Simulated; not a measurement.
## Run report: CH2BOSi, molecular dynamics (part 1 of 5)

The run: molecular dynamics of CH2BOSi, multiplicity 2. Method and program: UKS PBE-D4/6-31G*.

It belongs to a series of runs on one base structure; here: dynamics from the highest image of the converged band. Figures and captions count atoms from 1; the log counts them from 0 in places.

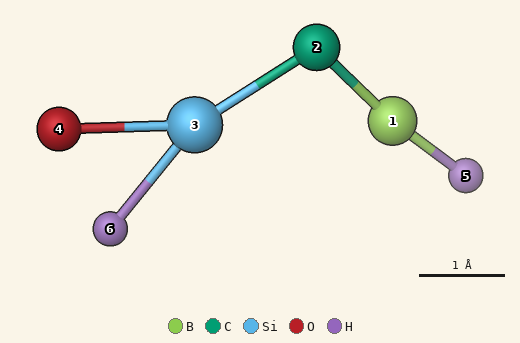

The starting structure (ball-and-stick view, seen at a tilt; atoms are numbered from 1 in the order of the input).

## Input file
```yaml
crystal:
  periodic: [false, false, false]
  atoms:
    - { symbol: B, position_ang: [1.417895, 0.309431, -0.746327] }
    - { symbol: C, position_ang: [0.172945, 0.07345, -1.322611] }
    - { symbol: Si, position_ang: [-0.75831, -0.154145, 0.092089] }
    - { symbol: O, position_ang: [-2.225366, -0.496004, 0.695336] }
    - { symbol: H, position_ang: [2.529661, 0.523684, -0.386218] }
    - { symbol: H, position_ang: [-1.136824, -0.256415, 1.667721] }
magnetization:
  spin_polarized: true
  initial_magnetization: 1
basis:
  gaussian: { orbitals: "6-31G*" }
hamiltonian:
  xc: pbe
  dispersion: d4
md:
  timestep: 0.5
  n_steps: 200
  ensemble: nve
  temperature: 100.0
  initial_velocities: maxwell_boltzmann
  seed: 10788
```

Run on 2 threads of Arm Neoverse V1, 24 GiB of memory available, shared host.

Launched with:
```bash
dft run input.yaml --threads 2 --pin off --max-ram 3072MiB --backend cpu --events-out ev --progress --plain --runs-dir out
```

## Output
```
Engine: dft, aarch64-unknown-linux-gnu
Functional definition: PBE
  parameter kappa = 0.804
  parameter beta = 0.06672455060314922
  exchange = pbe_x(kappa = kappa, mu = beta*pi^2/3)
  correlation = pbe_c(beta = beta)
725 factors; their error is unknown
mean field evaluation 1: about -11643.1873 eV, gradient 5.4e1 eV
mean field evaluation 2: about -11557.3111 eV, gradient 1.3e2 eV
mean field evaluation 4: about -11653.7965 eV, gradient 2.2e1 eV
mean field evaluation 8: about -11656.7224 eV, gradient 3.7e-1 eV
mean field evaluation 16: about -11656.6591 eV, gradient 8.6e-4 eV
mean field -11656.65912682 eV, -428.3743217434 hartree, gradient 2.7e-5 eV, S^2 0.752431; 0 other end points of the search recorded, 0 dependent functions left out
the calculation of the forces begins
reference -11656.65915771 eV, -428.3743228785 hartree; 18, 17 occupied and 50, 51 virtual orbitals, 725 factors
md step     0: t =     0.00 fs  T =   100.0 K  F+E_penalty+E_count = -11656.77970979 eV  E_kin = 0.051704 eV  conserved = -11656.72800580 eV  (33 SCF iters)
these checks for a lower state are left out or cut short: starts, cluster_reference, orbital_swaps, neighbouring_geometries, increment
725 factors; their error is unknown
mean field -11656.65819356 eV, -428.3742874465 hartree, gradient 2.2e-5 eV, S^2 0.752418; 0 other end points of the search recorded, 0 dependent functions left out
the calculation of the forces begins
reference -11656.65822445 eV, -428.3742885819 hartree; 18, 17 occupied and 50, 51 virtual orbitals, 725 factors
md step     1: t =     0.50 fs  T =    98.6 K  F+E_penalty+E_count = -11656.77899546 eV  E_kin = 0.050996 eV  conserved = -11656.72799902 eV  (30 SCF iters)
[... from here on the SCF iterations and repeated set-up lines of each step are left out, up to the last step ...]
md step     2: t =     1.00 fs  T =    94.7 K  F+E_penalty+E_count = -11656.77696890 eV  E_kin = 0.048988 eV  conserved = -11656.72798052 eV  (30 SCF iters)
md step     3: t =     1.50 fs  T =    88.9 K  F+E_penalty+E_count = -11656.77392197 eV  E_kin = 0.045967 eV  conserved = -11656.72795460 eV  (30 SCF iters)
md step     4: t =     2.00 fs  T =    81.9 K  F+E_penalty+E_count = -11656.77026503 eV  E_kin = 0.042339 eV  conserved = -11656.72792645 eV  (30 SCF iters)
md step     5: t =     2.50 fs  T =    74.5 K  F+E_penalty+E_count = -11656.76644505 eV  E_kin = 0.038544 eV  conserved = -11656.72790092 eV  (30 SCF iters)
md step     6: t =     3.00 fs  T =    67.7 K  F+E_penalty+E_count = -11656.76286721 eV  E_kin = 0.034985 eV  conserved = -11656.72788202 eV  (30 SCF iters)
md step     7: t =     3.50 fs  T =    61.8 K  F+E_penalty+E_count = -11656.75983256 eV  E_kin = 0.031961 eV  conserved = -11656.72787189 eV  (29 SCF iters)
md step     8: t =     4.00 fs  T =    57.3 K  F+E_penalty+E_count = -11656.75750188 eV  E_kin = 0.029631 eV  conserved = -11656.72787110 eV  (30 SCF iters)
md step     9: t =     4.50 fs  T =    54.2 K  F+E_penalty+E_count = -11656.75588766 eV  E_kin = 0.028009 eV  conserved = -11656.72787833 eV  (30 SCF iters)
md step    10: t =     5.00 fs  T =    52.2 K  F+E_penalty+E_count = -11656.75487494 eV  E_kin = 0.026984 eV  conserved = -11656.72789078 eV  (30 SCF iters)
md step    11: t =     5.50 fs  T =    51.0 K  F+E_penalty+E_count = -11656.75426614 eV  E_kin = 0.026361 eV  conserved = -11656.72790467 eV  (29 SCF iters)
md step    12: t =     6.00 fs  T =    50.1 K  F+E_penalty+E_count = -11656.75384185 eV  E_kin = 0.025926 eV  conserved = -11656.72791594 eV  (28 SCF iters)
md step    13: t =     6.50 fs  T =    49.3 K  F+E_penalty+E_count = -11656.75342511 eV  E_kin = 0.025504 eV  conserved = -11656.72792122 eV  (28 SCF iters)
md step    14: t =     7.00 fs  T =    48.4 K  F+E_penalty+E_count = -11656.75293411 eV  E_kin = 0.025015 eV  conserved = -11656.72791883 eV  (29 SCF iters)
md step    15: t =     7.50 fs  T =    47.4 K  F+E_penalty+E_count = -11656.75240763 eV  E_kin = 0.024498 eV  conserved = -11656.72790951 eV  (29 SCF iters)
md step    16: t =     8.00 fs  T =    46.6 K  F+E_penalty+E_count = -11656.75199239 eV  E_kin = 0.024096 eV  conserved = -11656.72789646 eV  (29 SCF iters)
md step    17: t =     8.50 fs  T =    46.4 K  F+E_penalty+E_count = -11656.75189187 eV  E_kin = 0.024007 eV  conserved = -11656.72788471 eV  (29 SCF iters)
md step    18: t =     9.00 fs  T =    47.2 K  F+E_penalty+E_count = -11656.75228876 eV  E_kin = 0.024409 eV  conserved = -11656.72787927 eV  (29 SCF iters)
md step    19: t =     9.50 fs  T =    49.1 K  F+E_penalty+E_count = -11656.75326669 eV  E_kin = 0.025383 eV  conserved = -11656.72788344 eV  (28 SCF iters)
md step    20: t =    10.00 fs  T =    52.0 K  F+E_penalty+E_count = -11656.75475960 eV  E_kin = 0.026862 eV  conserved = -11656.72789730 eV  (29 SCF iters)
md step    21: t =    10.50 fs  T =    55.4 K  F+E_penalty+E_count = -11656.75655080 eV  E_kin = 0.028633 eV  conserved = -11656.72791754 eV  (30 SCF iters)
md step    22: t =    11.00 fs  T =    58.8 K  F+E_penalty+E_count = -11656.75832536 eV  E_kin = 0.030387 eV  conserved = -11656.72793819 eV  (49 SCF iters)
md step    23: t =    11.50 fs  T =    61.5 K  F+E_penalty+E_count = -11656.75976152 eV  E_kin = 0.031809 eV  conserved = -11656.72795283 eV  (30 SCF iters)
md step    24: t =    12.00 fs  T =    63.2 K  F+E_penalty+E_count = -11656.76063089 eV  E_kin = 0.032674 eV  conserved = -11656.72795649 eV  (29 SCF iters)
md step    25: t =    12.50 fs  T =    63.7 K  F+E_penalty+E_count = -11656.76087680 eV  E_kin = 0.032930 eV  conserved = -11656.72794702 eV  (31 SCF iters)
md step    26: t =    13.00 fs  T =    63.3 K  F+E_penalty+E_count = -11656.76064899 eV  E_kin = 0.032723 eV  conserved = -11656.72792552 eV  (30 SCF iters)
md step    27: t =    13.50 fs  T =    62.6 K  F+E_penalty+E_count = -11656.76028734 eV  E_kin = 0.032392 eV  conserved = -11656.72789583 eV  (29 SCF iters)
md step    28: t =    14.00 fs  T =    62.7 K  F+E_penalty+E_count = -11656.76026202 eV  E_kin = 0.032399 eV  conserved = -11656.72786350 eV  (30 SCF iters)
md step    29: t =    14.50 fs  T =    64.3 K  F+E_penalty+E_count = -11656.76108683 eV  E_kin = 0.033252 eV  conserved = -11656.72783453 eV  (29 SCF iters)
md step    30: t =    15.00 fs  T =    68.5 K  F+E_penalty+E_count = -11656.76322565 eV  E_kin = 0.035412 eV  conserved = -11656.72781366 eV  (30 SCF iters)
md step    31: t =    15.50 fs  T =    75.8 K  F+E_penalty+E_count = -11656.76701351 eV  E_kin = 0.039209 eV  conserved = -11656.72780452 eV  (30 SCF iters)
md step    32: t =    16.00 fs  T =    86.6 K  F+E_penalty+E_count = -11656.77260359 eV  E_kin = 0.044796 eV  conserved = -11656.72780796 eV  (29 SCF iters)
md step    33: t =    16.50 fs  T =   100.8 K  F+E_penalty+E_count = -11656.77995319 eV  E_kin = 0.052131 eV  conserved = -11656.72782244 eV  (36 SCF iters)
md step    34: t =    17.00 fs  T =   118.0 K  F+E_penalty+E_count = -11656.78884901 eV  E_kin = 0.061005 eV  conserved = -11656.72784407 eV  (35 SCF iters)
md step    35: t =    17.50 fs  T =   137.5 K  F+E_penalty+E_count = -11656.79896854 eV  E_kin = 0.071101 eV  conserved = -11656.72786783 eV  (37 SCF iters)
md step    36: t =    18.00 fs  T =   158.7 K  F+E_penalty+E_count = -11656.80996312 eV  E_kin = 0.082075 eV  conserved = -11656.72788797 eV  (36 SCF iters)
md step    37: t =    18.50 fs  T =   181.1 K  F+E_penalty+E_count = -11656.82154672 eV  E_kin = 0.093647 eV  conserved = -11656.72790008 eV  (35 SCF iters)
md step    38: t =    19.00 fs  T =   204.4 K  F+E_penalty+E_count = -11656.83356465 eV  E_kin = 0.105662 eV  conserved = -11656.72790227 eV  (35 SCF iters)
md step    39: t =    19.50 fs  T =   228.5 K  F+E_penalty+E_count = -11656.84602234 eV  E_kin = 0.118126 eV  conserved = -11656.72789605 eV  (37 SCF iters)
md step    40: t =    20.00 fs  T =   253.7 K  F+E_penalty+E_count = -11656.85906107 eV  E_kin = 0.131175 eV  conserved = -11656.72788598 eV  (36 SCF iters)
md step    41: t =    20.50 fs  T =   280.5 K  F+E_penalty+E_count = -11656.87288558 eV  E_kin = 0.145007 eV  conserved = -11656.72787847 eV  (37 SCF iters, 3 dispersion substeps)
md step    42: t =    21.00 fs  T =   309.0 K  F+E_penalty+E_count = -11656.88766469 eV  E_kin = 0.159785 eV  conserved = -11656.72787929 eV  (37 SCF iters, 3 dispersion substeps)
md step    43: t =    21.50 fs  T =   339.5 K  F+E_penalty+E_count = -11656.90344083 eV  E_kin = 0.175549 eV  conserved = -11656.72789153 eV  (37 SCF iters, 3 dispersion substeps)
md step    44: t =    22.00 fs  T =   371.7 K  F+E_penalty+E_count = -11656.92008186 eV  E_kin = 0.192168 eV  conserved = -11656.72791423 eV  (36 SCF iters, 3 dispersion substeps)
md step    45: t =    22.50 fs  T =   404.9 K  F+E_penalty+E_count = -11656.93729387 eV  E_kin = 0.209351 eV  conserved = -11656.72794237 eV  (36 SCF iters, 3 dispersion substeps)
md step    46: t =    23.00 fs  T =   438.5 K  F+E_penalty+E_count = -11656.95469240 eV  E_kin = 0.226722 eV  conserved = -11656.72797012 eV  (36 SCF iters, 3 dispersion substeps)
md step    47: t =    23.50 fs  T =   471.7 K  F+E_penalty+E_count = -11656.97190016 eV  E_kin = 0.243909 eV  conserved = -11656.72799087 eV  (36 SCF iters, 3 dispersion substeps)
md step    48: t =    24.00 fs  T =   504.1 K  F+E_penalty+E_count = -11656.98864371 eV  E_kin = 0.260643 eV  conserved = -11656.72800047 eV  (37 SCF iters, 3 dispersion substeps)
md step    49: t =    24.50 fs  T =   535.4 K  F+E_penalty+E_count = -11657.00481529 eV  E_kin = 0.276817 eV  conserved = -11656.72799808 eV  (37 SCF iters, 3 dispersion substeps)
md step    50: t =    25.00 fs  T =   565.7 K  F+E_penalty+E_count = -11657.02048624 eV  E_kin = 0.292501 eV  conserved = -11656.72798570 eV  (37 SCF iters, 3 dispersion substeps)
md step    51: t =    25.50 fs  T =   595.5 K  F+E_penalty+E_count = -11657.03587520 eV  E_kin = 0.307908 eV  conserved = -11656.72796740 eV  (61 SCF iters, 3 dispersion substeps)
md step    52: t =    26.00 fs  T =   625.4 K  F+E_penalty+E_count = -11657.05128444 eV  E_kin = 0.323336 eV  conserved = -11656.72794804 eV  (36 SCF iters, 3 dispersion substeps)
md step    53: t =    26.50 fs  T =   655.8 K  F+E_penalty+E_count = -11657.06702318 eV  E_kin = 0.339091 eV  conserved = -11656.72793205 eV  (37 SCF iters, 3 dispersion substeps)
md step    54: t =    27.00 fs  T =   687.4 K  F+E_penalty+E_count = -11657.08333556 eV  E_kin = 0.355413 eV  conserved = -11656.72792291 eV  (37 SCF iters, 3 dispersion substeps)
md step    55: t =    27.50 fs  T =   720.3 K  F+E_penalty+E_count = -11657.10034533 eV  E_kin = 0.372423 eV  conserved = -11656.72792269 eV  (37 SCF iters, 3 dispersion substeps)
md step    56: t =    28.00 fs  T =   754.5 K  F+E_penalty+E_count = -11657.11802549 eV  E_kin = 0.390094 eV  conserved = -11656.72793157 eV  (37 SCF iters, 3 dispersion substeps)
md step    57: t =    28.50 fs  T =   789.6 K  F+E_penalty+E_count = -11657.13619708 eV  E_kin = 0.408249 eV  conserved = -11656.72794800 eV  (37 SCF iters, 3 dispersion substeps)
md step    58: t =    29.00 fs  T =   825.1 K  F+E_penalty+E_count = -11657.15455736 eV  E_kin = 0.426588 eV  conserved = -11656.72796920 eV  (37 SCF iters, 3 dispersion substeps)
md step    59: t =    29.50 fs  T =   860.2 K  F+E_penalty+E_count = -11657.17273098 eV  E_kin = 0.444741 eV  conserved = -11656.72799007 eV  (38 SCF iters, 3 dispersion substeps)
md step    60: t =    30.00 fs  T =   894.2 K  F+E_penalty+E_count = -11657.19034238 eV  E_kin = 0.462336 eV  conserved = -11656.72800650 eV  (39 SCF iters, 3 dispersion substeps)
md step    61: t =    30.50 fs  T =   926.6 K  F+E_penalty+E_count = -11657.20708838 eV  E_kin = 0.479073 eV  conserved = -11656.72801493 eV  (39 SCF iters, 3 dispersion substeps)
md step    62: t =    31.00 fs  T =   957.0 K  F+E_penalty+E_count = -11657.22279890 eV  E_kin = 0.494785 eV  conserved = -11656.72801354 eV  (40 SCF iters, 3 dispersion substeps)
md step    63: t =    31.50 fs  T =   985.3 K  F+E_penalty+E_count = -11657.23746579 eV  E_kin = 0.509462 eV  conserved = -11656.72800374 eV  (40 SCF iters, 3 dispersion substeps)
md step    64: t =    32.00 fs  T =  1012.0 K  F+E_penalty+E_count = -11657.25122363 eV  E_kin = 0.523234 eV  conserved = -11656.72798943 eV  (40 SCF iters, 3 dispersion substeps)
md step    65: t =    32.50 fs  T =  1037.3 K  F+E_penalty+E_count = -11657.26428401 eV  E_kin = 0.536306 eV  conserved = -11656.72797777 eV  (39 SCF iters, 3 dispersion substeps)
md step    66: t =    33.00 fs  T =  1061.5 K  F+E_penalty+E_count = -11657.27683090 eV  E_kin = 0.548855 eV  conserved = -11656.72797586 eV  (40 SCF iters, 3 dispersion substeps)
md step    67: t =    33.50 fs  T =  1084.9 K  F+E_penalty+E_count = -11657.28891202 eV  E_kin = 0.560923 eV  conserved = -11656.72798903 eV  (40 SCF iters, 3 dispersion substeps)
md step    68: t =    34.00 fs  T =  1107.0 K  F+E_penalty+E_count = -11657.30036006 eV  E_kin = 0.572342 eV  conserved = -11656.72801851 eV  (40 SCF iters, 3 dispersion substeps)
md step    69: t =    34.50 fs  T =  1127.0 K  F+E_penalty+E_count = -11657.31077398 eV  E_kin = 0.582712 eV  conserved = -11656.72806149 eV  (40 SCF iters, 3 dispersion substeps)
md step    70: t =    35.00 fs  T =  1143.9 K  F+E_penalty+E_count = -11657.31956477 eV  E_kin = 0.591453 eV  conserved = -11656.72811214 eV  (37 SCF iters, 3 dispersion substeps)
md step    71: t =    35.50 fs  T =  1156.4 K  F+E_penalty+E_count = -11657.32604945 eV  E_kin = 0.597886 eV  conserved = -11656.72816349 eV  (38 SCF iters, 3 dispersion substeps)
md step    72: t =    36.00 fs  T =  1163.1 K  F+E_penalty+E_count = -11657.32956296 eV  E_kin = 0.601354 eV  conserved = -11656.72820860 eV  (38 SCF iters, 3 dispersion substeps)
md step    73: t =    36.50 fs  T =  1163.0 K  F+E_penalty+E_count = -11657.32955883 eV  E_kin = 0.601315 eV  conserved = -11656.72824343 eV  (38 SCF iters, 3 dispersion substeps)
md step    74: t =    37.00 fs  T =  1155.4 K  F+E_penalty+E_count = -11657.32567159 eV  E_kin = 0.597405 eV  conserved = -11656.72826615 eV  (38 SCF iters, 3 dispersion substeps)
md step    75: t =    37.50 fs  T =  1140.1 K  F+E_penalty+E_count = -11657.31773979 eV  E_kin = 0.589463 eV  conserved = -11656.72827640 eV  (38 SCF iters, 3 dispersion substeps)
md step    76: t =    38.00 fs  T =  1117.0 K  F+E_penalty+E_count = -11657.30579721 eV  E_kin = 0.577522 eV  conserved = -11656.72827495 eV  (38 SCF iters, 3 dispersion substeps)
md step    77: t =    38.50 fs  T =  1086.5 K  F+E_penalty+E_count = -11657.29004248 eV  E_kin = 0.561778 eV  conserved = -11656.72826402 eV  (38 SCF iters, 3 dispersion substeps)
md step    78: t =    39.00 fs  T =  1049.3 K  F+E_penalty+E_count = -11657.27079270 eV  E_kin = 0.542546 eV  conserved = -11656.72824676 eV  (37 SCF iters, 3 dispersion substeps)
md step    79: t =    39.50 fs  T =  1006.1 K  F+E_penalty+E_count = -11657.24842948 eV  E_kin = 0.520203 eV  conserved = -11656.72822606 eV  (35 SCF iters, 3 dispersion substeps)
md step    80: t =    40.00 fs  T =   957.7 K  F+E_penalty+E_count = -11657.22334986 eV  E_kin = 0.495145 eV  conserved = -11656.72820438 eV  (35 SCF iters, 3 dispersion substeps)
md step    81: t =    40.50 fs  T =   904.7 K  F+E_penalty+E_count = -11657.19593379 eV  E_kin = 0.467751 eV  conserved = -11656.72818259 eV  (35 SCF iters, 3 dispersion substeps)
md step    82: t =    41.00 fs  T =   847.9 K  F+E_penalty+E_count = -11657.16653884 eV  E_kin = 0.438380 eV  conserved = -11656.72815933 eV  (35 SCF iters, 3 dispersion substeps)
md step    83: t =    41.50 fs  T =   787.9 K  F+E_penalty+E_count = -11657.13552518 eV  E_kin = 0.407393 eV  conserved = -11656.72813230 eV  (34 SCF iters, 3 dispersion substeps)
md step    84: t =    42.00 fs  T =   725.7 K  F+E_penalty+E_count = -11657.10329823 eV  E_kin = 0.375199 eV  conserved = -11656.72809902 eV  (49 SCF iters, 3 dispersion substeps)
md step    85: t =    42.50 fs  T =   662.0 K  F+E_penalty+E_count = -11657.07035272 eV  E_kin = 0.342295 eV  conserved = -11656.72805818 eV  (35 SCF iters, 3 dispersion substeps)
md step    86: t =    43.00 fs  T =   598.2 K  F+E_penalty+E_count = -11657.03729702 eV  E_kin = 0.309286 eV  conserved = -11656.72801083 eV  (35 SCF iters, 3 dispersion substeps)
md step    87: t =    43.50 fs  T =   535.5 K  F+E_penalty+E_count = -11657.00484079 eV  E_kin = 0.276881 eV  conserved = -11656.72796015 eV  (35 SCF iters, 3 dispersion substeps)
md step    88: t =    44.00 fs  T =   475.5 K  F+E_penalty+E_count = -11656.97374339 eV  E_kin = 0.245831 eV  conserved = -11656.72791225 eV  (35 SCF iters, 3 dispersion substeps)
md step    89: t =    44.50 fs  T =   419.4 K  F+E_penalty+E_count = -11656.94472777 eV  E_kin = 0.216855 eV  conserved = -11656.72787302 eV  (36 SCF iters, 3 dispersion substeps)
md step    90: t =    45.00 fs  T =   368.5 K  F+E_penalty+E_count = -11656.91838851 eV  E_kin = 0.190541 eV  conserved = -11656.72784717 eV  (36 SCF iters, 3 dispersion substeps)
md step    91: t =    45.50 fs  T =   323.5 K  F+E_penalty+E_count = -11656.89512046 eV  E_kin = 0.167284 eV  conserved = -11656.72783622 eV  (36 SCF iters, 3 dispersion substeps)
md step    92: t =    46.00 fs  T =   284.8 K  F+E_penalty+E_count = -11656.87509438 eV  E_kin = 0.147256 eV  conserved = -11656.72783795 eV  (35 SCF iters, 3 dispersion substeps)
md step    93: t =    46.50 fs  T =   252.3 K  F+E_penalty+E_count = -11656.85828897 eV  E_kin = 0.130442 eV  conserved = -11656.72784742 eV  (36 SCF iters, 3 dispersion substeps)
md step    94: t =    47.00 fs  T =   225.7 K  F+E_penalty+E_count = -11656.84456683 eV  E_kin = 0.116709 eV  conserved = -11656.72785805 eV  (36 SCF iters, 3 dispersion substeps)
md step    95: t =    47.50 fs  T =   204.8 K  F+E_penalty+E_count = -11656.83377090 eV  E_kin = 0.105906 eV  conserved = -11656.72786464 eV  (36 SCF iters, 3 dispersion substeps)
md step    96: t =    48.00 fs  T =   189.4 K  F+E_penalty+E_count = -11656.82580760 eV  E_kin = 0.097944 eV  conserved = -11656.72786382 eV  (36 SCF iters, 3 dispersion substeps)
md step    97: t =    48.50 fs  T =   179.6 K  F+E_penalty+E_count = -11656.82069796 eV  E_kin = 0.092843 eV  conserved = -11656.72785453 eV  (36 SCF iters, 3 dispersion substeps)
md step    98: t =    49.00 fs  T =   175.5 K  F+E_penalty+E_count = -11656.81858855 eV  E_kin = 0.090750 eV  conserved = -11656.72783873 eV  (36 SCF iters, 3 dispersion substeps)
md step    99: t =    49.50 fs  T =   177.7 K  F+E_penalty+E_count = -11656.81972342 eV  E_kin = 0.091904 eV  conserved = -11656.72781974 eV  (36 SCF iters, 3 dispersion substeps)
md step   100: t =    50.00 fs  T =   186.8 K  F+E_penalty+E_count = -11656.82439208 eV  E_kin = 0.096590 eV  conserved = -11656.72780179 eV  (36 SCF iters, 3 dispersion substeps)
md step   101: t =    50.50 fs  T =   203.2 K  F+E_penalty+E_count = -11656.83286480 eV  E_kin = 0.105076 eV  conserved = -11656.72778905 eV  (36 SCF iters, 3 dispersion substeps)
md step   102: t =    51.00 fs  T =   227.3 K  F+E_penalty+E_count = -11656.84532818 eV  E_kin = 0.117543 eV  conserved = -11656.72778491 eV  (36 SCF iters, 3 dispersion substeps)
md step   103: t =    51.50 fs  T =   259.2 K  F+E_penalty+E_count = -11656.86183012 eV  E_kin = 0.134038 eV  conserved = -11656.72779219 eV  (36 SCF iters, 3 dispersion substeps)
md step   104: t =    52.00 fs  T =   298.7 K  F+E_penalty+E_count = -11656.88223910 eV  E_kin = 0.154427 eV  conserved = -11656.72781201 eV  (37 SCF iters, 3 dispersion substeps)
md step   105: t =    52.50 fs  T =   345.0 K  F+E_penalty+E_count = -11656.90622560 eV  E_kin = 0.178381 eV  conserved = -11656.72784426 eV  (36 SCF iters, 3 dispersion substeps)
md step   106: t =    53.00 fs  T =   397.2 K  F+E_penalty+E_count = -11656.93326686 eV  E_kin = 0.205380 eV  conserved = -11656.72788704 eV  (37 SCF iters, 3 dispersion substeps)
md step   107: t =    53.50 fs  T =   454.0 K  F+E_penalty+E_count = -11656.96267774 eV  E_kin = 0.234741 eV  conserved = -11656.72793695 eV  (36 SCF iters, 3 dispersion substeps)
md step   108: t =    54.00 fs  T =   513.8 K  F+E_penalty+E_count = -11656.99366433 eV  E_kin = 0.265674 eV  conserved = -11656.72799004 eV  (36 SCF iters, 3 dispersion substeps)
```

Cost: the PBE-D4/6-31G* dynamics run behind this (6 atoms in its input) took 4.6 min on 2 threads of Arm Neoverse V1. The machine was shared with other jobs. The program was a development build.
